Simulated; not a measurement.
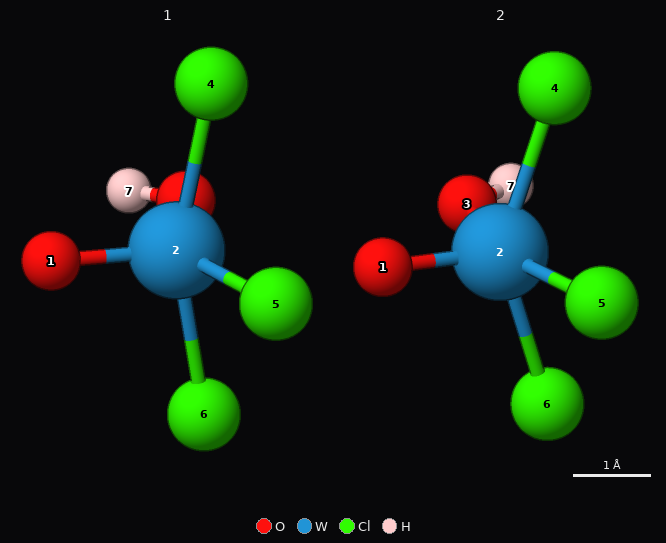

Two geometries of WHO$_{2}$Cl$_{3}$, drawn at one scale. One is the start of a relaxation, the other its converged end. Style: ball-and-stick. Shown from a free direction.

The calculation used an electronic-structure code, RKS PBE0-D4/def2-TZVP. (force threshold 0.005 eV/Å; at most 150 steps)

Question: Which geometry has the lower energy?

Answer: Structure 2 is the relaxed one. The start comes from PBE-D4/def2-SVP. After 34 accepted moves (45 points after the start) the energy has fallen by 3.18 kcal/mol. The largest force component goes from 1.5 to 0.0021 eV/Å. The line search rejected the trial steps at points 8, 10, 16, 20, 23, 26, 29, 34 and more of the run, counted from 0. The largest move after the best rigid fit is that of O3, 0.68 Å. By element the largest moves are O 0.68 Å, H 0.64 Å, Cl 0.26 Å, W 0.13 Å. Among the contacts that change: W2–Cl6 2.338 → 2.303 Å, W2–Cl4 2.334 → 2.303 Å, O1–W2 1.697 → 1.671 Å, W2–O3 1.891 → 1.866 Å. Among the angles between lasting bonds that change: Cl4–W2–Cl6 159.6° → 143.7°, O3–W2–Cl5 142.4° → 158.0°, O1–W2–O3 109.2° → 100.6°. Among other motions, groups turn about W2–O3 by about 170°.

The PBE0-D4/def2-TZVP relaxation behind this (7 atoms in its input) took 4.4 min (wall time) on 4 threads of Arm Neoverse V1. Launch command: `dft run in.yaml --threads 4 --pin off --events-out ev --progress --plain --max-ram 11315MiB`. The host was shared, so the time is rough. The program was a development build.
